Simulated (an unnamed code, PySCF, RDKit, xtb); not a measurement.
# C3H11AlS: which of the isomers drawn lies lowest?, part 2 of 4

Which of a sample of isomers of C3H11AlS is the most stable in the gas at 298.15 K, and what are its properties? The sample is small against all isomers, and the most stable one of this formula need not be in it. One structure proposed beforehand is put among the starts (marked given), to see whether the search confirms or beats it.

xtb, the unnamed code and PySCF; isolated molecules. Earlier steps stand in the parts before.

## (6) Relaxing the best candidates

3 candidates are relaxed at PBE0-D4/def2-SVP (chosen among the lowest in one piece). The first, c666a:

File input.yaml:

```yaml
crystal:
  periodic: [false, false, false]
  atoms:
    - {symbol: C, position_ang: [-0.421753, 1.436855, -1.321671]}
    - {symbol: C, position_ang: [2.048965, 0.138936, 0.744221]}
    - {symbol: C, position_ang: [-0.519491, -1.875199, -0.430531]}
    - {symbol: Al, position_ang: [0.310659, -0.062527, -0.209616]}
    - {symbol: S, position_ang: [-1.183411, 0.551194, 1.911341]}
    - {symbol: H, position_ang: [0.102062, 1.470606, -2.283368]}
    - {symbol: H, position_ang: [-0.283160, 2.431572, -0.880494]}
    - {symbol: H, position_ang: [-1.486266, 1.350877, -1.573821]}
    - {symbol: H, position_ang: [2.203746, 1.150291, 1.137933]}
    - {symbol: H, position_ang: [2.147781, -0.542818, 1.597116]}
    - {symbol: H, position_ang: [2.907809, -0.065294, 0.096196]}
    - {symbol: H, position_ang: [-0.408807, -2.528703, 0.443499]}
    - {symbol: H, position_ang: [-0.025968, -2.404929, -1.252784]}
    - {symbol: H, position_ang: [-1.586387, -1.872004, -0.687220]}
    - {symbol: H, position_ang: [-1.913813, 1.319704, 1.113424]}
    - {symbol: H, position_ang: [-1.915167, -0.521161, 1.640076]}
basis:
  gaussian:
    orbitals: def2-SVP
hamiltonian:
  xc: pbe0
  dispersion: d4
scf:
  lower_state_search: off
relax:
  f_tol: 0.006
```

Run with:

```bash
$ dft run input.yaml --threads 2 --pin off --max-ram 6090MiB --events-out events.jsonl --progress --plain --runs-dir runs
```

Log:

```text
Warning: RAYON_NUM_THREADS=2 ignored (pool sized by the plan → 2); use --threads N
The last accepted step is kept in runs//last_step.txt (removed where the run ends without a failure and the disk answers)
Functional definition: PBE0
  name "PBE0"
  parameter a = 0.25
  parameter kappa = 0.804
  parameter beta = 0.06672455060314922
  exchange = (1 - a)*pbe_x(kappa = kappa, mu = beta*pi^2/3) + a*exact_x
  correlation = pbe_c(beta = beta)
these checks for a lower state are left out or cut short: stability, starts, cluster_reference, orbital_swaps, neighbouring_geometries, increment
1430 factors; integrals over basis functions are off by at most 3.6e-4 eV
mean field evaluation 1: about -20691.4045 eV, gradient 7.3e1 eV
mean field evaluation 2: about -20687.9104 eV, gradient 7.8e1 eV
mean field evaluation 4: about -20704.6715 eV, gradient 1.4e0 eV
mean field evaluation 8: about -20704.6917 eV, gradient 2.1e-2 eV
mean field evaluation 16: about -20704.6917 eV, gradient 6.6e-6 eV
mean field -20704.69168106 eV, -760.8833851350 hartree, gradient 6.6e-6 eV, S^2 0.000000; 0 other end points of the search recorded, 0 dependent functions left out
the calculation of the forces begins
reference -20704.69171174 eV, -760.8833862622 hartree; 29, 29 occupied and 104, 104 virtual orbitals, 1430 factors
relax step   1: F+E_penalty+E_count = -20704.98412860 eV  Δ(F+E_penalty+E_count) = +0.000e0 eV  max|allowed force component| = 6.762e-1 eV/Å  Δτ_max = 0.0000 Å  (13 SCF iters, accepted)
these checks for a lower state are left out or cut short: stability, starts, cluster_reference, orbital_swaps, neighbouring_geometries, increment
1430 factors; integrals over basis functions are off by at most 3.7e-4 eV
mean field -20704.78207574 eV, -760.8867070781 hartree, gradient 1.2e-6 eV, S^2 0.000000; 0 other end points of the search recorded, 0 dependent functions left out
the calculation of the forces begins
reference -20704.78210664 eV, -760.8867082136 hartree; 29, 29 occupied and 104, 104 virtual orbitals, 1430 factors
relax step   2: F+E_penalty+E_count = -20705.07305315 eV  Δ(F+E_penalty+E_count) = -8.892e-2 eV  max|allowed force component| = 1.880e-1 eV/Å  Δτ_max = 0.1949 Å  (18 SCF iters, accepted)
these checks for a lower state are left out or cut short: stability, starts, cluster_reference, orbital_swaps, neighbouring_geometries, increment
1430 factors; integrals over basis functions are off by at most 3.7e-4 eV
mean field -20704.79015186 eV, -760.8870038701 hartree, gradient 1.4e-6 eV, S^2 0.000000; 0 other end points of the search recorded, 0 dependent functions left out
the calculation of the forces begins
reference -20704.79018272 eV, -760.8870050040 hartree; 29, 29 occupied and 104, 104 virtual orbitals, 1430 factors
relax step   3: F+E_penalty+E_count = -20705.08117551 eV  Δ(F+E_penalty+E_count) = -8.122e-3 eV  max|allowed force component| = 6.763e-2 eV/Å  Δτ_max = 0.0473 Å  (18 SCF iters, accepted)
[... from here on, the SCF cycles and remarks between the steps are left out ...]
relax step   4: F+E_penalty+E_count = -20705.08411338 eV  Δ(F+E_penalty+E_count) = -2.938e-3 eV  max|allowed force component| = 4.191e-2 eV/Å  Δτ_max = 0.0415 Å  (18 SCF iters, accepted)
relax step   5: F+E_penalty+E_count = -20705.08470819 eV  Δ(F+E_penalty+E_count) = -5.948e-4 eV  max|allowed force component| = 1.966e-2 eV/Å  Δτ_max = 0.0134 Å  (18 SCF iters, accepted)
relax step   6: F+E_penalty+E_count = -20705.08485297 eV  Δ(F+E_penalty+E_count) = -1.448e-4 eV  max|allowed force component| = 1.565e-2 eV/Å  Δτ_max = 0.0160 Å  (13 SCF iters, accepted)
relax step   7: F+E_penalty+E_count = -20705.08492380 eV  Δ(F+E_penalty+E_count) = -7.082e-5 eV  max|allowed force component| = 1.971e-3 eV/Å  Δτ_max = 0.0182 Å  (13 SCF iters, accepted)
relax step   8: F+E_penalty+E_count = -20705.07955589 eV  Δ(F+E_penalty+E_count) = +5.368e-3 eV  max|allowed force component| = 4.445e-1 eV/Å  Δτ_max = 0.1950 Å  (17 SCF iters, rejected (line search))
relax step   9: F+E_penalty+E_count = -20705.08506297 eV  Δ(F+E_penalty+E_count) = -1.392e-4 eV  max|allowed force component| = 1.054e-2 eV/Å  Δτ_max = 0.0327 Å  (18 SCF iters, accepted)
relax step  10: F+E_penalty+E_count = -20705.08531405 eV  Δ(F+E_penalty+E_count) = -2.511e-4 eV  max|allowed force component| = 2.117e-2 eV/Å  Δτ_max = 0.0441 Å  (18 SCF iters, accepted)
relax step  11: F+E_penalty+E_count = -20705.08039233 eV  Δ(F+E_penalty+E_count) = +4.922e-3 eV  max|allowed force component| = 4.604e-1 eV/Å  Δτ_max = 0.1487 Å  (17 SCF iters, rejected (line search))
relax step  12: F+E_penalty+E_count = -20705.08527730 eV  Δ(F+E_penalty+E_count) = +3.675e-5 eV  max|allowed force component| = 1.687e-2 eV/Å  Δτ_max = 0.0140 Å  (13 SCF iters, rejected (line search))
relax step  13: F+E_penalty+E_count = -20705.08539815 eV  Δ(F+E_penalty+E_count) = -8.410e-5 eV  max|allowed force component| = 7.632e-3 eV/Å  Δτ_max = 0.0068 Å  (13 SCF iters, accepted)
relax step  14: F+E_penalty+E_count = -20705.08580869 eV  Δ(F+E_penalty+E_count) = -4.105e-4 eV  max|allowed force component| = 1.648e-2 eV/Å  Δτ_max = 0.0513 Å  (18 SCF iters, accepted)
relax step  15: F+E_penalty+E_count = -20705.08535118 eV  Δ(F+E_penalty+E_count) = +4.575e-4 eV  max|allowed force component| = 2.400e-1 eV/Å  Δτ_max = 0.1098 Å  (17 SCF iters, rejected (line search))
relax step  16: F+E_penalty+E_count = -20705.08561230 eV  Δ(F+E_penalty+E_count) = +1.964e-4 eV  max|allowed force component| = 6.006e-2 eV/Å  Δτ_max = 0.0549 Å  (18 SCF iters, rejected (line search))
relax step  17: F+E_penalty+E_count = -20705.08616688 eV  Δ(F+E_penalty+E_count) = -3.582e-4 eV  max|allowed force component| = 5.675e-3 eV/Å  Δτ_max = 0.0274 Å  (18 SCF iters, accepted)
relax step  18: F+E_penalty+E_count = -20705.08675171 eV  Δ(F+E_penalty+E_count) = -5.848e-4 eV  max|allowed force component| = 5.915e-2 eV/Å  Δτ_max = 0.0549 Å  (18 SCF iters, accepted)
relax step  19: F+E_penalty+E_count = -20705.08684632 eV  Δ(F+E_penalty+E_count) = -9.462e-5 eV  max|allowed force component| = 2.056e-1 eV/Å  Δτ_max = 0.0810 Å  (17 SCF iters, accepted)
relax step  20: F+E_penalty+E_count = -20705.08819769 eV  Δ(F+E_penalty+E_count) = -1.351e-3 eV  max|allowed force component| = 9.492e-2 eV/Å  Δτ_max = 0.0257 Å  (19 SCF iters, accepted)
relax step  21: F+E_penalty+E_count = -20705.08995990 eV  Δ(F+E_penalty+E_count) = -1.762e-3 eV  max|allowed force component| = 1.057e-2 eV/Å  Δτ_max = 0.0852 Å  (17 SCF iters, accepted)
relax step  22: F+E_penalty+E_count = -20705.09137181 eV  Δ(F+E_penalty+E_count) = -1.412e-3 eV  max|allowed force component| = 1.451e-1 eV/Å  Δτ_max = 0.1220 Å  (17 SCF iters, accepted)
relax step  23: F+E_penalty+E_count = -20705.09200414 eV  Δ(F+E_penalty+E_count) = -6.323e-4 eV  max|allowed force component| = 2.254e-1 eV/Å  Δτ_max = 0.0898 Å  (17 SCF iters, accepted)
relax step  24: F+E_penalty+E_count = -20705.09410528 eV  Δ(F+E_penalty+E_count) = -2.101e-3 eV  max|allowed force component| = 1.088e-1 eV/Å  Δτ_max = 0.0318 Å  (18 SCF iters, accepted)
relax step  25: F+E_penalty+E_count = -20705.09587288 eV  Δ(F+E_penalty+E_count) = -1.768e-3 eV  max|allowed force component| = 8.221e-3 eV/Å  Δτ_max = 0.0773 Å  (18 SCF iters, accepted)
relax step  26: F+E_penalty+E_count = -20705.08960137 eV  Δ(F+E_penalty+E_count) = +6.272e-3 eV  max|allowed force component| = 4.579e-1 eV/Å  Δτ_max = 0.1963 Å  (17 SCF iters, rejected (line search))
relax step  27: F+E_penalty+E_count = -20705.09585974 eV  Δ(F+E_penalty+E_count) = +1.314e-5 eV  max|allowed force component| = 3.448e-2 eV/Å  Δτ_max = 0.0070 Å  (13 SCF iters, rejected (line search))
relax step  28: F+E_penalty+E_count = -20705.09593659 eV  Δ(F+E_penalty+E_count) = -6.372e-5 eV  max|allowed force component| = 6.183e-3 eV/Å  Δτ_max = 0.0035 Å  (12 SCF iters, accepted)
relax step  29: F+E_penalty+E_count = -20705.09692074 eV  Δ(F+E_penalty+E_count) = -9.841e-4 eV  max|allowed force component| = 9.619e-2 eV/Å  Δτ_max = 0.0976 Å  (17 SCF iters, accepted)
relax step  30: F+E_penalty+E_count = -20705.09732592 eV  Δ(F+E_penalty+E_count) = -4.052e-4 eV  max|allowed force component| = 1.474e-1 eV/Å  Δτ_max = 0.0706 Å  (17 SCF iters, accepted)
relax step  31: F+E_penalty+E_count = -20705.09814457 eV  Δ(F+E_penalty+E_count) = -8.187e-4 eV  max|allowed force component| = 1.046e-1 eV/Å  Δτ_max = 0.0458 Å  (18 SCF iters, accepted)
relax step  32: F+E_penalty+E_count = -20705.09896332 eV  Δ(F+E_penalty+E_count) = -8.187e-4 eV  max|allowed force component| = 5.086e-3 eV/Å  Δτ_max = 0.0345 Å  (18 SCF iters, accepted)
relax step  33: F+E_penalty+E_count = -20705.09929196 eV  Δ(F+E_penalty+E_count) = -3.286e-4 eV  max|allowed force component| = 1.011e-2 eV/Å  Δτ_max = 0.0456 Å  (18 SCF iters, accepted)
relax step  34: F+E_penalty+E_count = -20705.09728552 eV  Δ(F+E_penalty+E_count) = +2.006e-3 eV  max|allowed force component| = 2.692e-1 eV/Å  Δτ_max = 0.1448 Å  (16 SCF iters, rejected (line search))
relax step  35: F+E_penalty+E_count = -20705.09926836 eV  Δ(F+E_penalty+E_count) = +2.360e-5 eV  max|allowed force component| = 2.197e-2 eV/Å  Δτ_max = 0.0023 Å  (12 SCF iters, rejected (line search))
these checks for a lower state are left out or cut short: stability, starts, cluster_reference, orbital_swaps, neighbouring_geometries, increment
1430 factors; integrals over basis functions are off by at most 3.6e-4 eV
mean field -20704.80819366 eV, -760.8876668941 hartree, gradient 1.0e-6 eV, S^2 0.000000; 0 other end points of the search recorded, 0 dependent functions left out
the calculation of the forces begins
reference -20704.80822466 eV, -760.8876680331 hartree; 29, 29 occupied and 104, 104 virtual orbitals, 1430 factors
relax step  36: F+E_penalty+E_count = -20705.09930629 eV  Δ(F+E_penalty+E_count) = -1.433e-5 eV  max|allowed force component| = 2.586e-3 eV/Å  Δτ_max = 0.0011 Å  (12 SCF iters, accepted)
Total energy: -20705.09933728 eV, -760.8983662247 hartree
Atom 0 at    -0.268492     1.473993    -1.430306 Å, force    -0.000292     0.000852     0.001614 eV/Å
Atom 1 at     1.950400     0.120140     0.765193 Å, force    -0.001303     0.000219     0.001266 eV/Å
Atom 2 at    -0.561034    -1.777333    -0.501286 Å, force    -0.000546     0.000331     0.000744 eV/Å
Atom 3 at     0.232287     0.010202    -0.201705 Å, force    -0.002134    -0.000467     0.000026 eV/Å
Atom 4 at    -1.306781     0.768431     1.785697 Å, force    -0.000538    -0.001404    -0.001585 eV/Å
Atom 5 at     0.305635     1.388921    -2.370651 Å, force    -0.000073    -0.000573    -0.000454 eV/Å
Atom 6 at    -0.046052     2.474695    -1.022250 Å, force     0.000574    -0.000475    -0.000958 eV/Å
Atom 7 at    -1.333755     1.458140    -1.718575 Å, force     0.000585     0.000577    -0.000809 eV/Å
Atom 8 at     2.172868     1.136388     1.132243 Å, force    -0.000374    -0.000086     0.000526 eV/Å
Atom 9 at     2.013392    -0.568532     1.625232 Å, force     0.000219     0.000044     0.000253 eV/Å
Atom 10 at     2.780451    -0.155246     0.089649 Å, force    -0.000686    -0.000046    -0.000025 eV/Å
Atom 11 at    -0.460829    -2.448371     0.369631 Å, force    -0.000474     0.000315    -0.001065 eV/Å
Atom 12 at    -0.048243    -2.284529    -1.338615 Å, force     0.000141     0.000179    -0.000316 eV/Å
Atom 13 at    -1.629924    -1.740408    -0.774657 Å, force     0.000575    -0.000187    -0.000668 eV/Å
Atom 14 at    -2.491076     0.527125     1.180966 Å, force     0.002337    -0.001863     0.001274 eV/Å
Atom 15 at    -1.332047    -0.406216     2.453734 Å, force     0.001990     0.002586     0.000176 eV/Å
Dipole moment:    -0.501313    -0.046398     0.431131 e Å
Checks for a lower state left out: stability, starts, cluster_reference, orbital_swaps, neighbouring_geometries, increment
```

Run time: 2 min. Hardware: 2 threads of Arm Neoverse V1, shared host; peak memory 0.29 GiB.

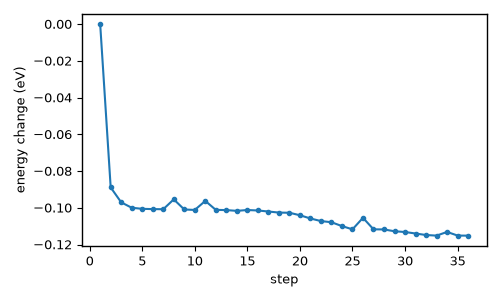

Energy along the run, all evaluated steps.

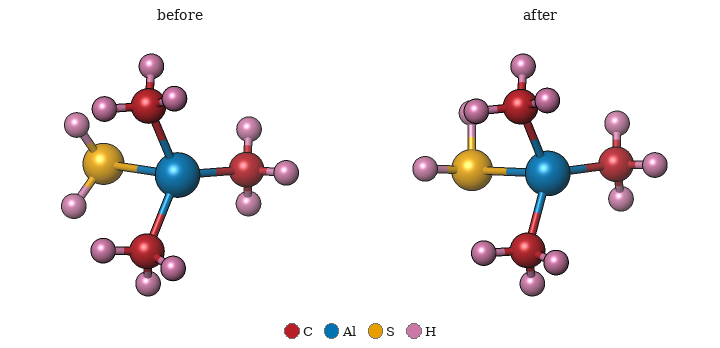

Before and after, at one scale.

After the run. Bond lengths: C1–Al4 1.976 Å, C2–Al4 1.975 Å, C3–Al4 1.978 Å, Al4–S5 2.626 Å, C1–H6 1.105 Å, C1–H7 1.103 Å, C1–H8 1.104 Å, C2–H9 1.103 Å, C2–H10 1.104 Å, C2–H11 1.105 Å, C3–H12 1.104 Å, C3–H13 1.105 Å, C3–H14 1.104 Å, S5–H15 1.351 Å, S5–H16 1.352 Å. Some angles: C1–Al4–C2 118.9°, C1–Al4–C3 118.3°, C1–Al4–S5 96.2°, C2–Al4–C3 118.3°, C2–Al4–S5 97.1°, C3–Al4–S5 98.1°, Al4–C1–H6 109.9°, Al4–C1–H7 113.0°, Al4–C1–H8 113.4°, Al4–C2–H9 112.9°.

## (7) Ranking at PBE0-D4/def2-SVP

```csv
label,spin,r2SCAN-D4/def2-SVP (kcal/mol),"PBE0-D4/def2-SVP, relaxed (kcal/mol)",time
c666a,singlet,0.0,0.0,2 min
c655b,singlet,17.9,14.5,55 s
c655a,singlet,16.4,14.6,49 s
```

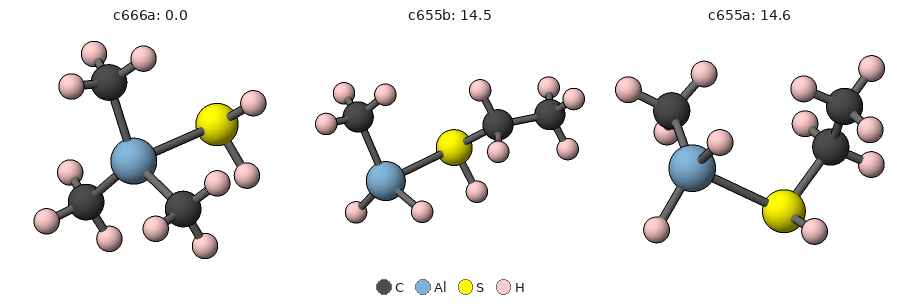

The relaxed structures, with energies at PBE0-D4/def2-SVP in kcal/mol.

## (8) Harmonic analysis of the finalists

The lowest few go on as finalists. In this search the thermal terms come from GFN2-xTB at its own nearest minimum. The first, c666a:

File start.xyz:

```xyz
16
c666a
C     -0.268492     1.473993    -1.430306
C      1.950400     0.120140     0.765193
C     -0.561034    -1.777333    -0.501286
Al     0.232287     0.010202    -0.201705
S     -1.306781     0.768431     1.785697
H      0.305635     1.388921    -2.370651
H     -0.046052     2.474695    -1.022250
H     -1.333755     1.458140    -1.718575
H      2.172868     1.136388     1.132243
H      2.013392    -0.568532     1.625232
H      2.780451    -0.155246     0.089649
H     -0.460829    -2.448371     0.369631
H     -0.048243    -2.284529    -1.338615
H     -1.629924    -1.740408    -0.774657
H     -2.491076     0.527125     1.180966
H     -1.332047    -0.406216     2.453734
```

Run with:

```bash
$ xtb start.xyz --gfn 2 --ohess tight
```

Log (excerpt; [...] marks lines left out):

```text
[...]
         ::                     SUMMARY                     ::
         :::::::::::::::::::::::::::::::::::::::::::::::::::::
         :: total energy             -16.304259727787 Eh    ::
         :: gradient norm              0.000141669523 Eh/a0 ::
         :: HOMO-LUMO gap              3.620631243881 eV    ::
         ::.................................................::
         :: SCC energy               -16.497174672013 Eh    ::
         :: -> isotropic ES            0.041538999162 Eh    ::
         :: -> anisotropic ES          0.006729801751 Eh    ::
         :: -> anisotropic XC          0.000440544479 Eh    ::
         :: -> dispersion             -0.009166353839 Eh    ::
         :: repulsion energy           0.192914944226 Eh    ::
         :: add. restraining           0.000000000000 Eh    ::
         :: total charge               0.000000000000 e     ::
         :::::::::::::::::::::::::::::::::::::::::::::::::::::
[...]
          | TOTAL ENERGY              -16.304259727786 Eh   |
          | TOTAL ENTHALPY            -16.172377429142 Eh   |
          | TOTAL FREE ENERGY         -16.223653429858 Eh   |
          | GRADIENT NORM               0.000141694046 Eh/α |
[...]
```

## (9) Zero-point energy and free-energy terms

As xtb prints them, at 298.15 K, with its own treatment of low modes:

```csv
label,SMILES,spin,lowest mode (cm⁻¹),zero-point (kcal/mol),G − E (kcal/mol)
c666a,[CH3][Al-]([CH3])([CH3])[SH2+],singlet,41,74.3,50.6
c655b,CC[SH+][AlH2-][CH3],singlet,51,75.9,54.1
c655a,CC[SH+][AlH2-][CH3],singlet,63,75.9,54.1
```

(Continued in part 3 of 4.)
